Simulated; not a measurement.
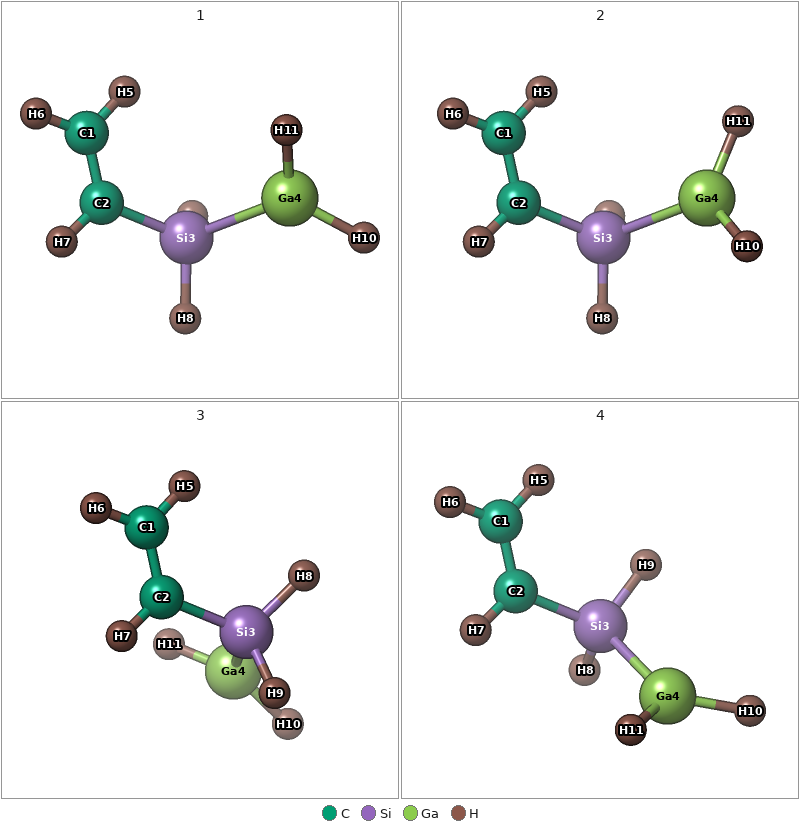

C2H7GaSi, SMILES C=C[SiH2][GaH2]. Coordinates scanned: (1) dihedral C1–C2–Si3–Ga4; (2) dihedral C2–Si3–Ga4–H10. Nothing is relaxed (all other coordinates rigid). The grid has 18 × 18 points. Points are written as (first, second). All energies are given in cm⁻¹ relative to the relaxed molecule at the same level. These are results of an electronic-structure code, RKS SPW92 (LDA)/def2-SVP, not measurements.

The numbered pictures are structures from this grid.

> Which is the most stable, and how do the others follow?

4, at (120°, −160°): 90 cm⁻¹; 3, at (−100°, −160°): 246 cm⁻¹; 1, at (60°, 160°): 454 cm⁻¹; 2, at (60°, 100°): 621 cm⁻¹.

The map, with the structures marked:

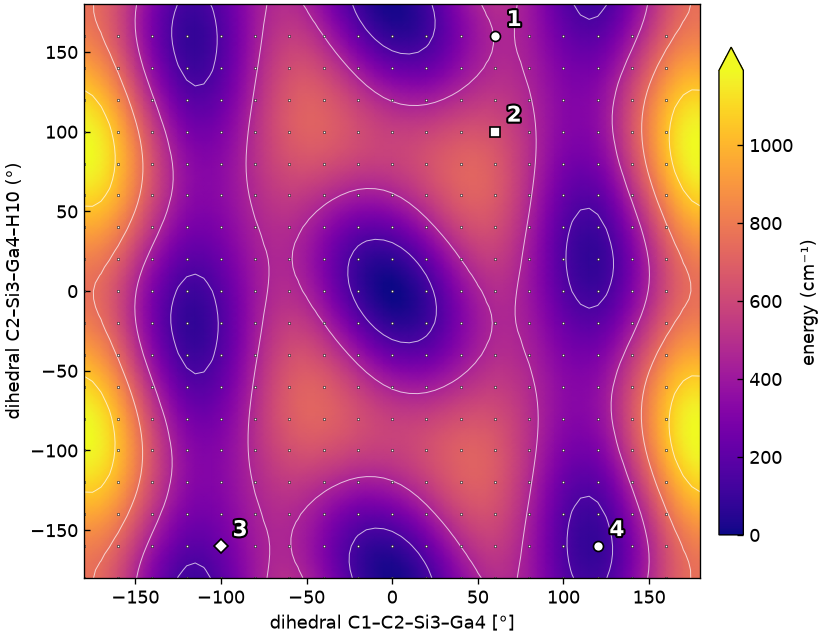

The picture shows a smooth colour map with a few white contour lines, dots at the grid points, one colour for all values above the top of the scale. Between grid points the surface is interpolated.

Cost: the run behind this (11 atoms in its input) took 16 min (wall time) on one thread of Arm Neoverse V1. Command: `dft run input.yaml --threads 1 --pin off --max-ram 2560MiB --backend cpu --events-out ev --progress --plain --runs-dir out`. The host was shared with other jobs. The program was a development build.
